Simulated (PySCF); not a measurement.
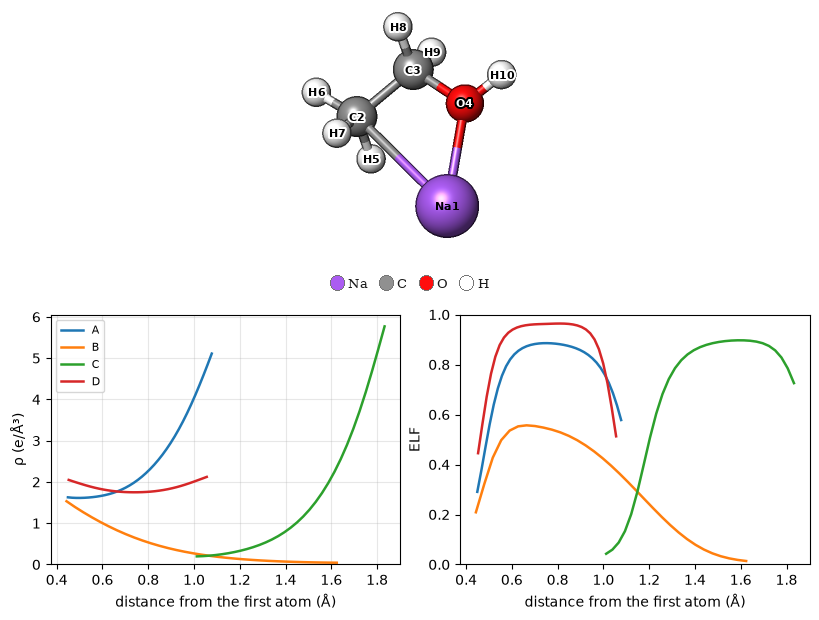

The picture shows: C2H6NaO (charge +1). Total electron density and ELF along straight lines between neighbouring atoms. The curves leave out the atomic cores. The structure is drawn too.

Geometry: PBE0-D3(BJ)/def2-SVPD.

Computed with wB97M-D3(BJ)/def2-TZVPD, SCF density, gas phase (PySCF 2.14.0).

Input

```
{"job": {"kind": "inter", "xc": "wB97M-D3(BJ)", "basis": "def2-TZVPD", "pairs": false}, "charge": 1, "multiplicity": 1, "parts": [{"atoms": "0-0", "charge": 1, "multiplicity": 1}, {"atoms": "1-9", "charge": 0, "multiplicity": 1}]}
Na     0.316534     1.753062    -1.109370
C      2.983643     1.165159     0.011390
C      3.013161     2.665154     0.162584
O      1.772871     3.191415    -0.335967
H      2.174144     0.712692     0.609209
H      3.919084     0.725524     0.379817
H      2.898870     0.865504    -1.047129
H      3.848571     3.096473    -0.407601
H      3.131156     2.946418     1.218988
H      1.763766     4.149018    -0.245807
```

Command:

```sh
OMP_NUM_THREADS=1 python cluster_run.py task.json out
```

Q: Which curve belongs to which contact (C–C, C–Na, C–O and Na–O)? The first atom named is at distance zero.

A: Curve A: C–O (1.44 Å): ρ is about 1.9 e/Å³ halfway, with its minimum of 1.6 e/Å³ about 0.5 Å from C; the ELF peaks at about 0.90 between the atoms; a shared but strongly polarised pair. Curve B: C–Na (2.95 Å): the density is about 0.06 e/Å³ at the midpoint; the ELF is about 0.05 at the midpoint. Curve C: Na–O (2.19 Å): ρ is about 0.23 e/Å³ halfway; the ELF peaks at about 0.90 in the valence shell of O, 0.6 Å from its nucleus, and is about 0.15 at the midpoint (a closed-shell, largely ionic contact). Curve D: C–C (1.51 Å): ρ at the midpoint is about 1.8 e/Å³; the ELF peaks at about 0.95 between the atoms (a shared electron pair).

Cost: the PySCF run behind this (10 atoms in its input) took 81 s (wall time) on one thread of Arm Neoverse N1, with a peak memory of 0.65 GiB. The host was shared with other jobs, which can slow a run.
